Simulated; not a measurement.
# The stack of 1T-PbSeTe under 1T-ZrS2, shifted by a third of the diagonal under a gate, part 2 of 3

Aim: charge, voltage and capacitance of the stack of 1T-PbSeTe under 1T-ZrS2, shifted by a third of the diagonal in a field-effect set-up.

Plane-wave DFT, PBE-D3(BJ), built-in PAW.

So far. Step 2 (Relaxing the slab): The lattice constant a goes from 3.715 to 3.725 Å.

### Step 3. Gated layer, added electrons 0, start network

The slab is cut off from its images along the normal. A charged sheet stands for each gate, the layer takes the opposite charge, and a barrier ahead of the sheet keeps electrons from leaking to it. The uncharged case sets the zero; a dense mesh is needed because few carriers fill a small part of the zone.

The cell differs from the one that the last finished run ended in (c 49.354 → 49.156 Å).

Input file input.yaml:

```yaml
crystal:
  lattice:
    - [3.7249397932, 0.0, 0.0]
    - [-1.8624698966, 3.2258924885, 0.0]
    - [0.0, 0.0, 49.1564533943]
  atoms:
    - { symbol: Te, position: [0.6666666667, 0.3333333333, 0.3987268944] }
    - { symbol: Pb, position: [0.0, 0.0, 0.4495072821] }
    - { symbol: Se, position: [0.3333333333, 0.6666666667, 0.4849205203] }
    - { symbol: S, position: [0.0, 0.0, 0.5434547625] }
    - { symbol: Zr, position: [0.3333333333, 0.6666666667, 0.5723452037] }
    - { symbol: S, position: [0.6666666667, 0.3333333333, 0.6012731056] }
  periodic: [true, true, false]
  symmetry: { detect: true }
kpoints:
  mp_grid: { grid: [48, 48, 1] }
  band_path:
    path: [[0, 0, 0], [0.5, 0, 0], [0.33333333, 0.33333333, 0], [0, 0, 0]]
    npoints: 16
hamiltonian:
  xc: pbe
  dispersion: d3bj
scf:
  occupations: { method: fermi_dirac, width: 0.02585 }
  convergence: { dr2_threshold: 1.0e-10 }
output:
  forces: true
  eigenvalues: true
  dos: { projected: true, e_range: [-3, 3], de: 0.01 }
  write_potential: true
  write_density: true
  volumetric_format: npy
  elf: true
external_charges:
  - { charge: 0, barrier: 10, axis: 3, height: 34.056, sigma: 0.25 }
```

Launch:

```console
$ dft run input.yaml --threads 8 --pin off --max-ram 12288MiB --backend cpu --events-out ev --progress --plain --runs-dir out
```

Numbers of over 12 decimals in the logs are rounded to 6 here.

The log of the run:

```text
[...]
Crystal: 6 atoms, lattice volume = 590.676 Å³
Basis set: ecut = 420 eV, 11613 PW (Γ), exchange–correlation on 50×50×720 points (8 copies of the dense FFT grid, shifted against one another)
Bands: 42, of which v1, the nominal top of the filled ones, is band 35 counted from 1 (34 counted from 0)
Symmetry: 6 space group operations
[...]
k-points: 217 of 2304 (time reversal used)
[...]
SCF iter   1: F=—  HF=-30349.667674 eV  |F-HF|=—  |Δ(HF+E_count)|=         —  Δρ=1.16e-3  dr2=7.63e-2  ethr=1.77e-3  ⟨swp⟩=16.5  Hψ=62847  notcnv=0  defer=26
[...]
SCF iter  13: F=-30349.664553 eV  HF=-30349.664553 eV  |F-HF|=4.00e-10  |Δ(HF+E_count)|=   1.71e-9  Δρ=6.96e-8  dr2=6.36e-11  ethr=1.00e-12  ⟨swp⟩=23.4  Hψ=77348  notcnv=0
SCF 1 converged in 13 iterations: F = -30349.664553 eV  dr2 = 6.36e-11
[...]
NSCF: frozen V_eff on 49 k-points
WARN: The output density's exchange-correlation potential varies sharply where the density is thin. Do not read a vacuum level from v_tot or v_xc, or from such a field of the output density. On a cell that repeats whose density bears no net charge and no dipole along the vacuum's axis use v_es (v_loc + v_h of the components); under efield.dipole_correction with no amplitude use v_es + v_field, which holds any externa [...]
SCF converged after 13 iterations
Free energy (F): -30349.664553 eV
[...]
Internal energy: -30349.659054 eV  (E = F + TS)
E sigma→0 (E₀):  -30349.661804 eV
Entropy (-TS):   -0.005499 eV (-0.916 meV/atom)
Fermi energy:    -5.375224 eV
[...]
--- Forces (eV/Å), atoms and charges each counted from 1 ---
  atom   1  Te     0.00000000    -0.00000000    -0.01955101
  atom   2  Pb     0.00000000     0.00000000     0.04669981
  atom   3  Se     0.00000000    -0.00000000    -0.02727826
  atom   4  S      0.00000000     0.00000000     0.00383504
  atom   5  Zr     0.00000000     0.00000000    -0.00048835
  atom   6  S     -0.00000000    -0.00000000    -0.00340329
  external charge   1     0.00000000     0.00000000     0.00018454
  max |Σ_I F_I| component, the external charges' with the atoms': 1.53e-6 eV/Å
--- Band table (eV; the first three rows and the last of 217) ---
  k-point 0: bands = [... 31 lower, -5.4595, -5.4595, -4.8905, -4.5440, -4.5440, -3.9720, -3.9720, -3.4838, ... 3 higher]
  k-point 1: bands = [... 31 lower, -5.4990, -5.4664, -4.8803, -4.5335, -4.5275, -4.0094, -3.9802, -3.4766, ... 3 higher]
  k-point 2: bands = [... 31 lower, -5.6022, -5.4869, -4.8644, -4.5075, -4.4798, -4.1113, -4.0044, -3.4559, ... 3 higher]
  k-point 216: bands = [... 31 lower, -7.8936, -7.8320, -7.1691, -6.5258, -6.0609, -3.9431, -3.0950, -3.0626, ... 3 higher]
```

The job ended after 2 min (8 threads of Arm Neoverse V2, shared host; peak memory 4 GiB).

Numbers from this step:

```yaml
potential_beyond_the_upper_barrier_and_gate_less_the_barrier_from_the_fermi_level: 5.671 eV
```

Running mean over a fixed 2.6 Å (it still follows the layers) of the planar mean; beyond a gate it holds the 10 eV model barrier. The electron's electrostatic potential energy less the Fermi level by z:

| z (Å) | electron's electrostatic potential energy less the Fermi level (eV) |
| --- | --- |
| 5.0 | 5.08 |
| 7.5 | 5.08 |
| 10.0 | 5.08 |
| 12.5 | 5.08 |
| 15.0 | 5.08 |
| 17.5 | 4.20 |
| 20.0 | -0.777 |
| 22.5 | -6.09 |
| 25.0 | 1.36 |
| 27.5 | -8.13 |
| 30.0 | -1.04 |
| 32.5 | 5.72 |
| 35.0 | 14.3 |
| 37.5 | 15.7 |
| 40.0 | 15.7 |
| 42.5 | 15.7 |
| 45.0 | 15.7 |

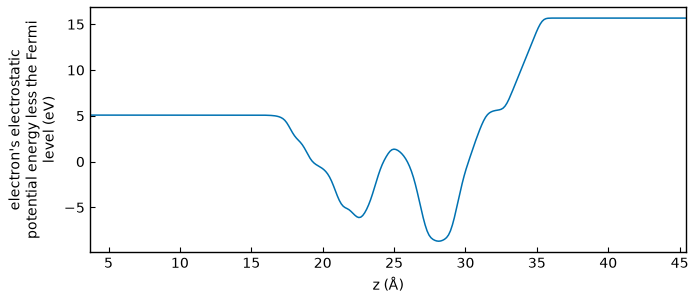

Electron's electrostatic potential energy less the Fermi level against z.

The density of states has structure finer than the step of the table below, so its rows give means over 0.2 eV, whole bins alone (the curve runs from -3 to 1.99 eV). Peaks (eV: height): -2.80: 11.5, -2.76: 11.6, -2.62: 8.15, -2.01: 8.44, -1.89: 10.8, -1.80: 9.32, -1.68: 14.6.

Density of states against energy, zero at the Fermi level; means over each step:

```
energy (eV)  density of states (states/eV a cell)
       -2.8                                  7.46
       -2.6                                  6.06
       -2.4                                  3.19
       -2.2                                  4.10
       -2.0                                  6.51
       -1.8                                  6.97
       -1.6                                  7.35
       -1.4                                  3.70
       -1.2                                  3.77
       -1.0                                  3.18
       -0.8                                  2.32
       -0.6                                  2.14
       -0.4                                  3.50
       -0.2                                  3.36
        0.0                                  2.59
        0.2                                  2.13
        0.4                                  2.00
        0.6                                  3.03
        0.8                                  3.51
        1.0                                  3.61
        1.2                                  3.20
        1.4                                  2.37
        1.6                                 0.900
        1.8                                  1.36
```

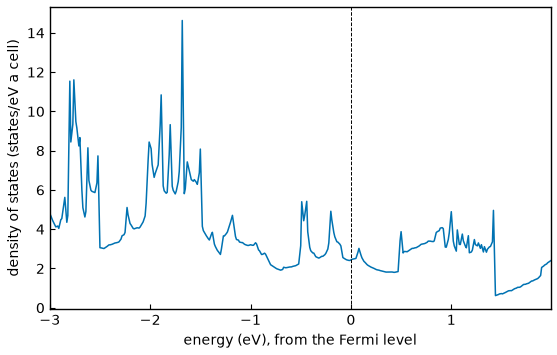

Density of states, plotted against energy.

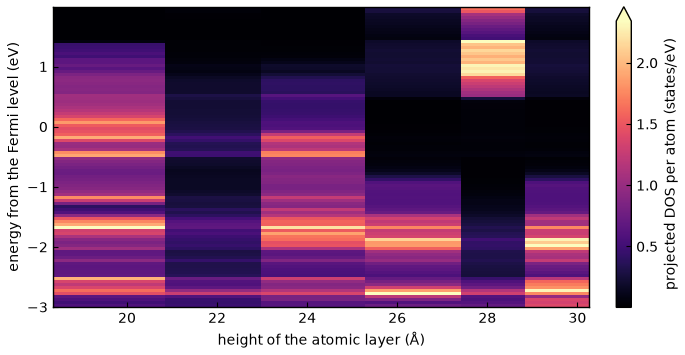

Projected DOS per atom over height of the atomic layer and energy from the Fermi level. Layers: Te Pb Se S Zr S from below.

Electronic bands along the path, in eV, zero at the Fermi level:

```csv
point,band 32,band 33,band 34,band 35,band 36,band 37,band 38,band 39
Γ,-0.08,-0.08,0.48,0.83,0.83,1.40,1.40,1.89
M,-1.88,-1.70,-1.38,-0.50,0.09,0.48,2.42,2.50
K,-2.52,-2.46,-1.79,-1.15,-0.69,1.43,2.28,2.31
Γ,-0.08,-0.08,0.48,0.83,0.83,1.40,1.40,1.89
```

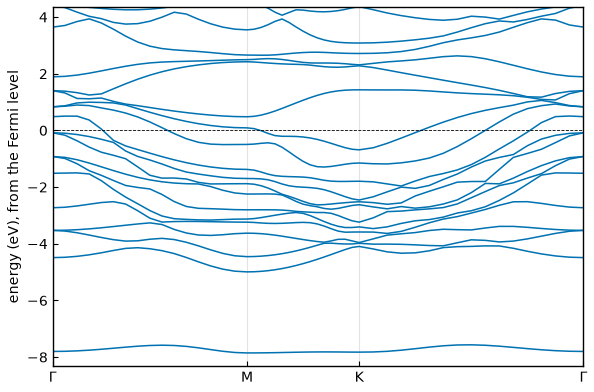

Electronic bands along the path.

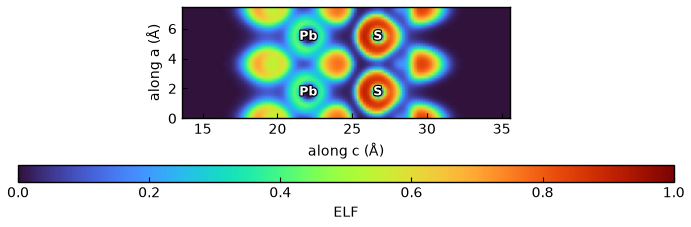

ELF in the ca plane at fractional y = 0.000, with atoms of Pb and S within 0.2 Å of it. It is the smooth field of the valence electrons, not physical close to the nuclei. The map starts off the cell's origin, so that atoms lie inside it. The far vacuum is left out of the map.

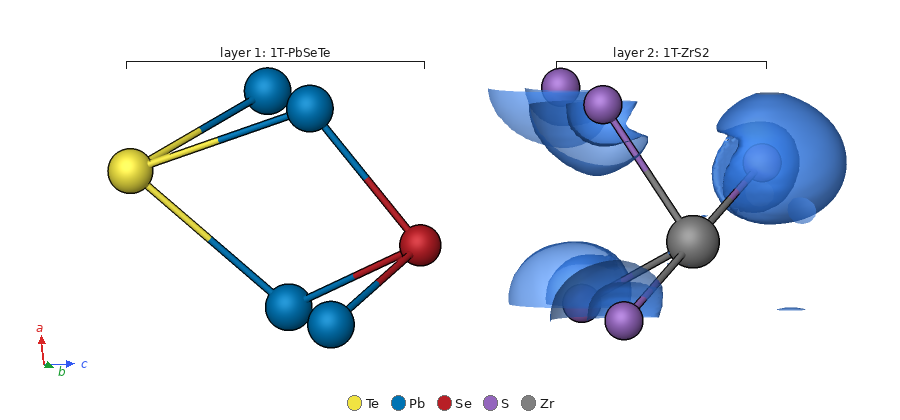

Surface of ELF = 0.83. Bonds to atoms that aren't drawn are left out.

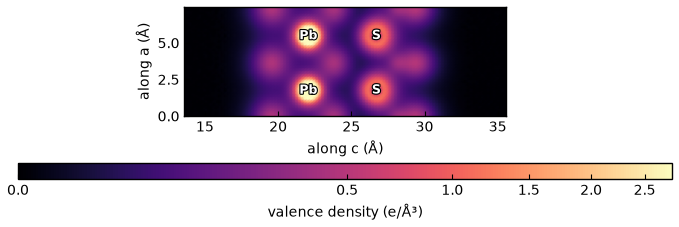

Valence density in the ca plane at fractional y = 0.000, with atoms of Pb and S within 0.2 Å of it. It is the smooth field of the valence electrons, not physical close to the nuclei. The map starts off the cell's origin, so that atoms lie inside it. The colour scale is stretched toward low values. The far vacuum is left out of the map.

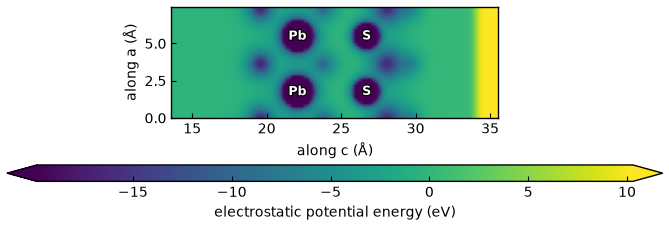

Electrostatic potential energy in the ca plane at fractional y = 0.000, with atoms of Pb and S within 0.2 Å of it. With pseudopotentials it is smooth inside the atoms' cores, unlike the true potential. The map starts off the cell's origin, so that atoms lie inside it. The far vacuum is left out of the map.

There is no gap.

### Step 4. Gated layer, added electrons 0.5×10¹³ per cm²

Edit input.yaml of step 3 so:

```diff
@@ -14,2 +14,3 @@
   symmetry: { detect: true }
+total_charge: -0.006008
 kpoints:
@@ -28,3 +29,2 @@
   eigenvalues: true
-  dos: { projected: true, e_range: [-3, 3], de: 0.01 }
   write_potential: true
@@ -32,4 +32,4 @@
   volumetric_format: npy
-  elf: true
 external_charges:
   - { charge: 0, barrier: 10, axis: 3, height: 34.056, sigma: 0.25 }
+  - { charge: 0.006008, axis: 3, height: 35.556, sigma: 0.5 }
```

The log of the run:

```text
[...]
Crystal: 6 atoms, lattice volume = 590.676 Å³
Basis set: ecut = 420 eV, 11613 PW (Γ), exchange–correlation on 50×50×720 points (8 copies of the dense FFT grid, shifted against one another)
Bands: 43, of which v1, the nominal top of the filled ones, is band 35 counted from 1 (34 counted from 0)
Symmetry: 6 space group operations
[...]
k-points: 217 of 2304 (time reversal used)
[...]
SCF iter   1: F=—  HF=-30350.918940 eV  |F-HF|=—  |Δ(HF+E_count)|=         —  Δρ=1.93e-2  dr2=1.48e1  ethr=3.10e-3  ⟨swp⟩=15.5  Hψ=62560  notcnv=0
[...]
SCF iter  15: F=-30349.697190 eV  HF=-30349.697190 eV  |F-HF|=2.11e-10  |Δ(HF+E_count)|=  7.86e-10  Δρ=6.38e-8  dr2=6.80e-11  ethr=1.00e-12  ⟨swp⟩=27.0  Hψ=84888  notcnv=0
SCF 1 converged in 15 iterations: F = -30349.697190 eV  dr2 = 6.80e-11
[...]
SCF converged after 15 iterations
Free energy (F): -30349.697190 eV
[...]
Internal energy: -30349.691714 eV  (E = F + TS)
E sigma→0 (E₀):  -30349.694452 eV
Entropy (-TS):   -0.005476 eV (-0.913 meV/atom)
Fermi energy:    -5.123801 eV
[...]
--- Forces (eV/Å), atoms and charges each counted from 1 ---
  atom   1  Te     0.00000000    -0.00000000    -0.01910257
  atom   2  Pb     0.00000000     0.00000000     0.04169602
  atom   3  Se     0.00000000    -0.00000000    -0.02145293
  atom   4  S      0.00000000     0.00000000     0.01610520
  atom   5  Zr     0.00000000     0.00000000    -0.03234553
  atom   6  S      0.00000000    -0.00000000     0.01516242
  external charge   1     0.00000000     0.00000000     0.00020627
  external charge   2     0.00000000     0.00000000    -0.00027177
  max |Σ_I F_I| component, the external charges' with the atoms': 2.90e-6 eV/Å
--- Band table (eV; the first three rows and the last of 217) ---
  k-point 0: bands = [... 31 lower, -5.2113, -5.2113, -4.6479, -4.3348, -4.3348, -3.7204, -3.7204, -3.2759, ... 4 higher]
  k-point 1: bands = [... 31 lower, -5.2513, -5.2182, -4.6375, -4.3242, -4.3183, -3.7579, -3.7286, -3.2687, ... 4 higher]
  k-point 2: bands = [... 31 lower, -5.3559, -5.2386, -4.6211, -4.2976, -4.2707, -3.8601, -3.7528, -3.2480, ... 4 higher]
  k-point 216: bands = [... 31 lower, -7.6953, -7.6129, -6.9308, -6.2757, -5.8133, -3.7337, -2.8844, -2.8530, ... 4 higher]
```

Wall time 2.1 min (8 threads); peak memory 4.1 GiB; 17 min of CPU time.

This step gave:

```
energy at zero smearing                                                             : -30349.6945 eV
potential beyond the upper barrier and gate, less the barrier, from the Fermi level : 5.168 eV
```

Electronic bands along the path, in eV, zero at the Fermi level:

```csv
point,band 32,band 33,band 34,band 35,band 36,band 37,band 38,band 39
Γ,-0.09,-0.09,0.48,0.79,0.79,1.40,1.40,1.85
M,-1.92,-1.72,-1.38,-0.50,0.09,0.44,2.38,2.49
K,-2.57,-2.49,-1.81,-1.15,-0.69,1.39,2.24,2.27
Γ,-0.09,-0.09,0.48,0.79,0.79,1.40,1.40,1.85
```

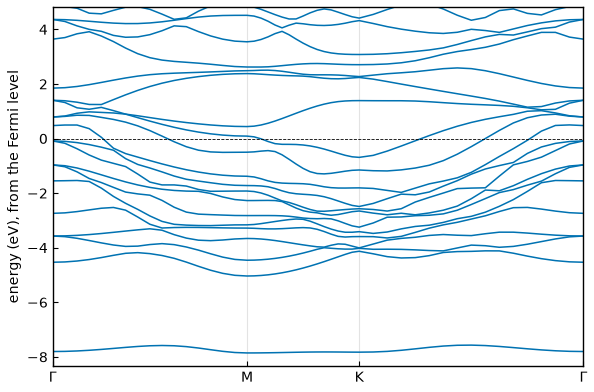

Electronic bands along the path.

Against the uncharged case this takes +0.50 V.

### Step 5. Gated layer, added electrons -0.5×10¹³ per cm²

Edit input.yaml of step 4 so:

```diff
@@ -14,3 +14,3 @@
   symmetry: { detect: true }
-total_charge: -0.006008
+total_charge: 0.006008
 kpoints:
@@ -34,2 +34,2 @@
   - { charge: 0, barrier: 10, axis: 3, height: 34.056, sigma: 0.25 }
-  - { charge: 0.006008, axis: 3, height: 35.556, sigma: 0.5 }
+  - { charge: -0.006008, axis: 3, height: 35.556, sigma: 0.5 }
```

The log of the run:

```text
[...]
Crystal: 6 atoms, lattice volume = 590.676 Å³
Basis set: ecut = 420 eV, 11613 PW (Γ), exchange–correlation on 50×50×720 points (8 copies of the dense FFT grid, shifted against one another)
Bands: 42, of which v1, the nominal top of the filled ones, is band 35 counted from 1 (34 counted from 0)
Symmetry: 6 space group operations
[...]
k-points: 217 of 2304 (time reversal used)
[...]
--- Band table (eV; the first three rows and the last of 217) ---
  k-point 0: bands = [... 31 lower, -5.7089, -5.7089, -5.1340, -4.7527, -4.7527, -4.2249, -4.2249, -3.6913, ... 3 higher]
  k-point 1: bands = [... 31 lower, -5.7478, -5.7158, -5.1241, -4.7424, -4.7361, -4.2622, -4.2331, -3.6842, ... 3 higher]
  k-point 2: bands = [... 31 lower, -5.8497, -5.7363, -5.1087, -4.7168, -4.6884, -4.3637, -4.2573, -3.6635, ... 3 higher]
  k-point 216: bands = [... 31 lower, -8.0915, -8.0517, -7.4072, -6.7772, -6.3097, -4.1520, -3.3059, -3.2718, ... 3 higher]
[key lines of the parts left out:]
SCF converged after 16 iterations
Free energy (F): -30349.629043 eV
Fermi energy:    -5.627855 eV
```

Wall time 2.2 min (8 threads); peak memory 4 GiB.

Against the uncharged case this takes -0.50 V.

### Step 6. Gated layer, added electrons 2×10¹³ per cm²

Edit input.yaml of step 5 so:

```diff
@@ -14,3 +14,3 @@
   symmetry: { detect: true }
-total_charge: 0.006008
+total_charge: -0.024033
 kpoints:
@@ -34,2 +34,2 @@
   - { charge: 0, barrier: 10, axis: 3, height: 34.056, sigma: 0.25 }
-  - { charge: -0.006008, axis: 3, height: 35.556, sigma: 0.5 }
+  - { charge: 0.024033, axis: 3, height: 35.556, sigma: 0.5 }
```

The log of the run:

```text
[...]
Crystal: 6 atoms, lattice volume = 590.676 Å³
Basis set: ecut = 420 eV, 11613 PW (Γ), exchange–correlation on 50×50×720 points (8 copies of the dense FFT grid, shifted against one another)
Bands: 43, of which v1, the nominal top of the filled ones, is band 35 counted from 1 (34 counted from 0)
Symmetry: 6 space group operations
[...]
k-points: 217 of 2304 (time reversal used)
[...]
--- Band table (eV; the first three rows and the last of 217) ---
  k-point 0: bands = [... 31 lower, -4.4747, -4.4747, -3.9264, -3.7037, -3.7037, -2.9738, -2.9738, -2.6494, ... 4 higher]
  k-point 1: bands = [... 31 lower, -4.5162, -4.4816, -3.9160, -3.6920, -3.6873, -3.0118, -2.9820, -2.6421, ... 4 higher]
  k-point 2: bands = [... 31 lower, -4.6242, -4.5019, -3.8992, -3.6634, -3.6398, -3.1151, -3.0063, -2.6214, ... 4 higher]
  k-point 216: bands = [... 31 lower, -7.0972, -6.9580, -6.2168, -5.5336, -5.0778, -3.1024, -2.2527, -2.2211, ... 4 higher]
[key lines of the parts left out:]
SCF converged after 15 iterations
Free energy (F): -30349.778030 eV
Fermi energy:    -4.377729 eV
```

Elapsed: 2.1 min, on 8 threads; peak memory 4.1 GiB.

Electronic bands along the path, in eV, zero at the Fermi level:

```
point  band 32  band 33  band 34  band 35  band 36  band 37  band 38  band 39
    Γ    -0.10    -0.10     0.45     0.67     0.67     1.40     1.40     1.73
    M    -2.04    -1.78    -1.39    -0.51     0.09     0.32     2.27     2.44
    K    -2.72    -2.58    -1.84    -1.16    -0.70     1.28     2.12     2.16
    Γ    -0.10    -0.10     0.45     0.67     0.67     1.40     1.40     1.73
```

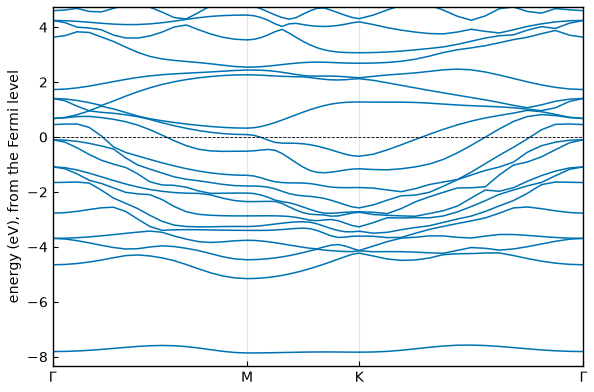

Electronic bands along the path.

Against the uncharged case this takes +1.99 V.

### Step 7. Gated layer, added electrons -2×10¹³ per cm²

Edit input.yaml of step 6 so:

```diff
@@ -14,3 +14,3 @@
   symmetry: { detect: true }
-total_charge: -0.024033
+total_charge: 0.024033
 kpoints:
@@ -34,2 +34,2 @@
   - { charge: 0, barrier: 10, axis: 3, height: 34.056, sigma: 0.25 }
-  - { charge: 0.024033, axis: 3, height: 35.556, sigma: 0.5 }
+  - { charge: -0.024033, axis: 3, height: 35.556, sigma: 0.5 }
```

The log of the run:

```text
[...]
Crystal: 6 atoms, lattice volume = 590.676 Å³
Basis set: ecut = 420 eV, 11613 PW (Γ), exchange–correlation on 50×50×720 points (8 copies of the dense FFT grid, shifted against one another)
Bands: 42, of which v1, the nominal top of the filled ones, is band 35 counted from 1 (34 counted from 0)
Symmetry: 6 space group operations
[...]
k-points: 217 of 2304 (time reversal used)
[...]
--- Band table (eV; the first three rows and the last of 217) ---
  k-point 0: bands = [... 31 lower, -6.4631, -6.4631, -5.8692, -5.3768, -5.3768, -4.9895, -4.9895, -4.3127, ... 3 higher]
  k-point 1: bands = [... 31 lower, -6.5002, -6.4700, -5.8602, -5.3669, -5.3602, -5.0265, -4.9977, -4.3056, ... 3 higher]
  k-point 2: bands = [... 31 lower, -6.5973, -6.4906, -5.8471, -5.3422, -5.3124, -5.1269, -5.0219, -4.2848, ... 3 higher]
  k-point 216: bands = [... 31 lower, -8.7174, -8.6836, -8.1180, -7.5372, -7.0612, -4.7772, -3.9451, -3.8981, ... 3 higher]
[key lines of the parts left out:]
SCF converged after 16 iterations
Free energy (F): -30349.505138 eV
Fermi energy:    -6.391671 eV
```

Elapsed: 2.2 min, on 8 threads; peak memory 4 GiB; 17 min of CPU time.

The electronic bands at the labelled points (eV, zero at the Fermi level):

| point | band 32 | band 33 | band 34 | band 35 | band 36 | band 37 | band 38 | band 39 |
| --- | --- | --- | --- | --- | --- | --- | --- | --- |
| Γ | -0.07 | -0.07 | 0.52 | 1.01 | 1.01 | 1.40 | 1.40 | 2.08 |
| M | -1.70 | -1.58 | -1.35 | -0.48 | 0.09 | 0.67 | 2.52 | 2.61 |
| K | -2.33 | -2.29 | -1.73 | -1.15 | -0.67 | 1.61 | 2.45 | 2.49 |
| Γ | -0.07 | -0.07 | 0.52 | 1.01 | 1.01 | 1.40 | 1.40 | 2.08 |

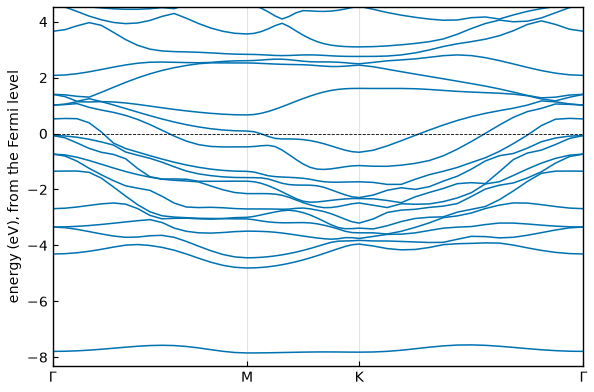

Electronic bands along the path.

Against the uncharged case this takes -2.03 V.

(Part 2 of 3 ends here.)

[Logs are printed without paths, hosts, clocks, repeated set-up lines and the standing remarks that a program may print on its own settings, such as how far it seeks lower states.]

[Hosts, paths, dates, database ids (printed as entryN), source tags and the programs' standing remarks are cut or masked in the printed files.]

[Maps of the electrostatic potential energy from the program leave out the sawtooth potential of an applied field or a dipole correction, so their vacuum need not be flat; planar profiles and work functions include it.]
